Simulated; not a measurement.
TiPH3ClF3: several calculations on one system

## 1. Relaxation

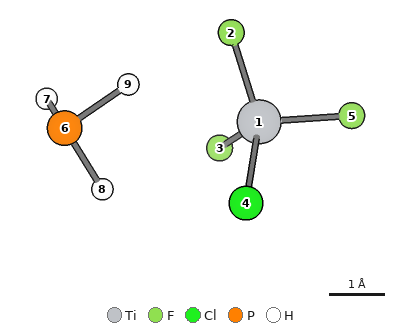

Starting structure of TiPH3ClF3. Style: ball-and-stick. Shown at a tilt.

The run was meant to prepare an end point of a later path (reaction) calculation, from a guessed geometry; whether the relaxed structure still is that end point isn't judged here.

These are results of RKS PBE/def2-SVP, not measurements.

Input
```yaml
crystal:
  periodic: [false, false, false]
  atoms:
    - { symbol: Ti, position_ang: [-0.125983, -0.090895, -0.020953] }
    - { symbol: F, position_ang: [-0.259023, -0.240251, 1.762721] }
    - { symbol: F, position_ang: [1.529541, -0.012207, -0.558335] }
    - { symbol: Cl, position_ang: [-1.369019, 1.52787, -0.828966] }
    - { symbol: F, position_ang: [-0.763157, -1.569301, -0.667306] }
    - { symbol: P, position_ang: [1.28466, 2.921162, 1.426221] }
    - { symbol: H, position_ang: [2.567165, 2.318633, 1.690181] }
    - { symbol: H, position_ang: [1.382937, 2.662451, 0.010753] }
    - { symbol: H, position_ang: [0.582779, 1.711937, 1.705485] }
basis:
  gaussian: { orbitals: def2-SVP }
hamiltonian:
  xc: pbe
relax:
  f_tol: 0.03
  max_steps: 50
output:
  orbitals: {}
```

Run as
```bash
dft run input.yaml --threads 4 --pin off --max-ram 5120MiB --backend cpu --events-out ev --progress --plain --runs-dir out
```

Q: Predict the outcome.

A: Over 17 accepted moves (19 points after the start) the energy falls by 15.0 kJ/mol. Largest force component: 1.1 eV/Å at the start, 0.016 eV/Å at the end. The line search rejected the trial steps at points 2, 14 of the run, counted from 0. H8 moves most after the best rigid fit: 1.02 Å. Largest moves by element: H 1.02 Å, P 0.52 Å, Cl 0.52 Å, F 0.33 Å, Ti 0.22 Å. Some distances before and after: Ti1–H9 2.595 → 3.583 Å, Ti1–F2 1.795 → 1.743 Å, P6–H9 1.426 → 1.442 Å. Among the angles between lasting bonds that change: Cl4–Ti1–F5 106.5° → 109.2°, F2–Ti1–F3 112.4° → 109.8°, F2–Ti1–F5 105.8° → 108.3°. The run took 25 s on 4 threads of Intel(R) Xeon(R) Platinum 8488C (Sapphire Rapids), on a shared host, peak memory 0.21 GiB.

History of the run:

```csv
step,"E − E(0), kJ/mol","largest force component, eV/Å",note
0,0.00,1.0577,
1,-8.71,0.6337,
2,-4.81,1.2827,rejected
3,-11.21,0.0956,
4,-11.75,0.0778,
5,-12.04,0.0855,
6,-12.17,0.0775,
7,-12.27,0.0827,
8,-12.38,0.1660,
9,-12.59,0.1379,
10,-13.04,0.2297,
11,-13.28,0.3116,
12,-14.12,0.0885,
13,-14.62,0.0793,
14,-13.25,0.5975,rejected
15,-14.79,0.1271,
16,-14.89,0.0734,
17,-14.96,0.0549,
18,-14.99,0.0369,
19,-15.01,0.0164,
```

Final geometry:

```xyz
9

Ti   -0.1611   -0.2742   -0.1444
F    -0.4959   -0.1350    1.5608
F     1.5612   -0.2498   -0.4129
Cl   -1.1375    1.3456   -1.2570
F    -0.7793   -1.8010   -0.6992
P     1.7480    3.0359    1.6421
H     2.4165    1.9936    0.9044
H     0.7723    3.2253    0.5970
H     0.9058    2.0889    2.3291
```

After the run, drawn alike:

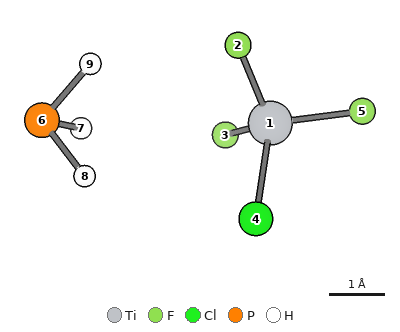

## 2. Relaxation

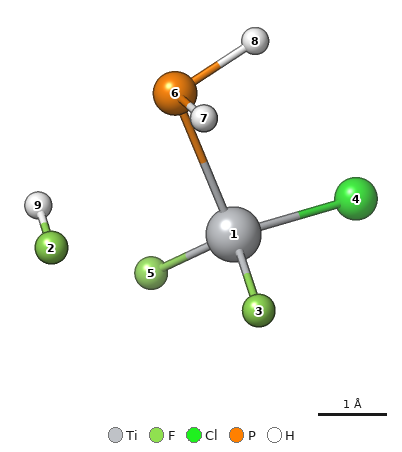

This is the input geometry for a relaxation of TiPH₃ClF₃. The picture is a ball-and-stick view, seen at a tilt.

The run was meant to prepare an end point of a later path (reaction) calculation, from a guessed geometry; whether the relaxed structure still is that end point isn't judged here.

Theory: RKS PBE/def2-SVP.

Input
```yaml
crystal:
  periodic: [false, false, false]
  atoms:
    - { symbol: Ti, position_ang: [0.158516, 0.578076, -0.357849] }
    - { symbol: F, position_ang: [0.866011, -0.300388, 2.44674] }
    - { symbol: F, position_ang: [1.494202, -0.491285, -0.686591] }
    - { symbol: Cl, position_ang: [-0.518819, 1.563398, -2.196041] }
    - { symbol: F, position_ang: [-1.202707, -0.204956, 0.40545] }
    - { symbol: P, position_ang: [0.826241, 2.358657, 1.156789] }
    - { symbol: H, position_ang: [2.219108, 2.034236, 0.966694] }
    - { symbol: H, position_ang: [0.818436, 3.398911, 0.15694] }
    - { symbol: H, position_ang: [0.168912, 0.292751, 2.627667] }
basis:
  gaussian: { orbitals: def2-SVP }
hamiltonian:
  xc: pbe
relax:
  f_tol: 0.03
  max_steps: 50
```

Command:
```bash
dft run input.yaml --threads 4 --pin off --max-ram 5120MiB --backend cpu --events-out ev --progress --plain --runs-dir out
```

Q: Predict the outcome.

A: Over 16 geometry steps the energy falls by 19.7 kJ/mol. Largest force component: 0.37 eV/Å at the start, 0.019 eV/Å at the end. H8 moves most after the best rigid fit: 0.89 Å. By element the largest moves are H 0.89 Å, Cl 0.66 Å, F 0.58 Å, P 0.34 Å, Ti 0.32 Å. Some distances before and after: Ti1–F2 3.023 → 2.314 Å, P6–H9 2.620 → 2.100 Å, Ti1–H9 2.999 → 2.545 Å, Ti1–P6 2.431 → 2.555 Å. Among the angles between lasting bonds that change: Cl4–Ti1–P6 106.1° → 95.9°, F5–Ti1–P6 105.7° → 114.6°, F3–Ti1–Cl4 110.8° → 103.9°. Among other motions, groups turn about Ti1–P6 by about 60°.

Final geometry:

```xyz
9

Ti    0.1667    0.3641   -0.1154
F     0.4255   -0.3437    2.0728
F     1.2734   -0.9457   -0.4242
Cl    0.1057    1.4626   -2.0142
F    -1.5069    0.0104    0.2159
P     1.1434    2.2798    1.2639
H     2.2088    2.5981    0.3568
H     0.2248    3.2867    0.8161
H     0.7884    0.5171    2.3480
```

The end point in the same view:

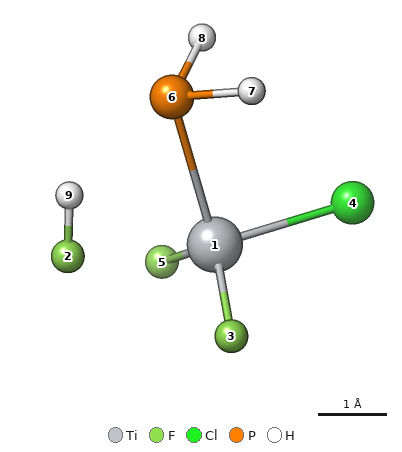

Limits of the set-up: the start holds two separate molecules, 2.6 Å apart at their closest, whose relative position is a soft coordinate and is computed without a dispersion correction.

## 3. Path

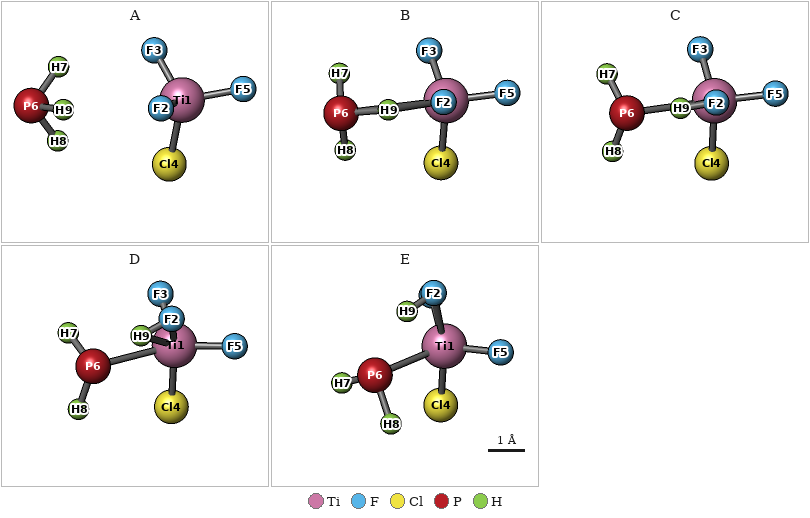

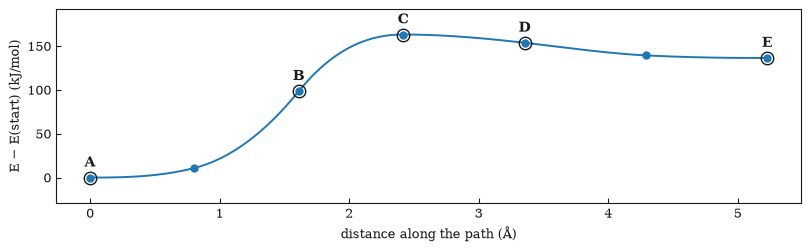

A nudged-elastic-band calculation for TiPH₃ClF₃, made up at the start of TiClF$_{3}$ and PH$_{3}$. Images are numbered from 0 (start) to 6 (end). Frames A to E are images 0, 2, 3, 4, 6. The picture is a ball-and-stick view, seen at a tilt.

The calculation used RKS PBE/def2-SVP. Run with 5 movable images; climbing image; force threshold 0.05 eV/Å; iteration limit 60; starting path through a guess of the saddle point.

> What happens along the path, and what is the barrier?

Breaking: P6–H9 (1.44 → 1.90 at the top → 2.10 Å). Forming: F2–H9 (2.74 → 1.01 at the top → 0.97 Å), Ti1–P6 (4.22 → 2.68 at the top → 2.55 Å). The energy climbs by 163.3 kJ/mol to image 3 and then falls by 26.7 kJ/mol, so the end point sits at +136.5 kJ/mol. The band converged in 18 iterations, with a climbing image at the top.

Limits of the set-up: the start holds two separate molecules, 2.7 Å apart at their closest, whose relative position is a soft coordinate and is computed without a dispersion correction.
